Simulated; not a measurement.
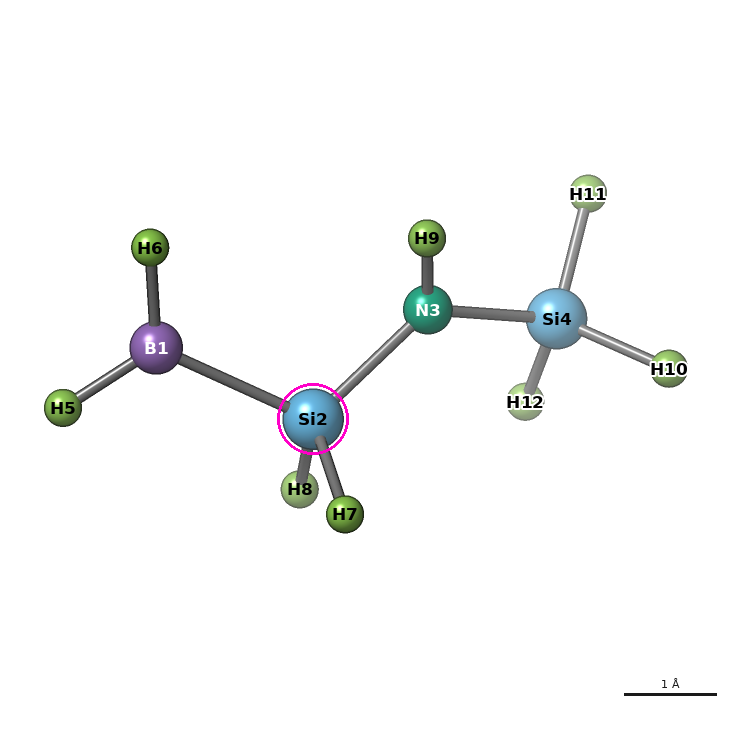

Orthographic view. Distant atoms are faded towards the background colour. Computed geometry: PBE-D4/def2-SVP optimisation. No frequency run is at hand to confirm it as a minimum.

### Name the neighbours of the circled atom.

The circled atom is Si2; it is bonded to B1, N3, H7, H8.

### Which atom is farthest from the viewer?

H12, 2.1 Å behind the mean position.

### What is the shortest path along bonds from the circled atom to H10?

Si2–N3–Si4–H10, 3 bonds; through space the two are 3.99 Å apart.

### Of Si2 and H8, which is nearer the viewer?

Si2; the bond to H8 points away from the viewer, so it looks shorter than its 1.51 Å.

Run time: a run of the calculation behind this (12 atoms in its input) took 19 s of wall time on 4 threads of Arm Neoverse V1. The host was shared, so the time is rough. The program was a development build.
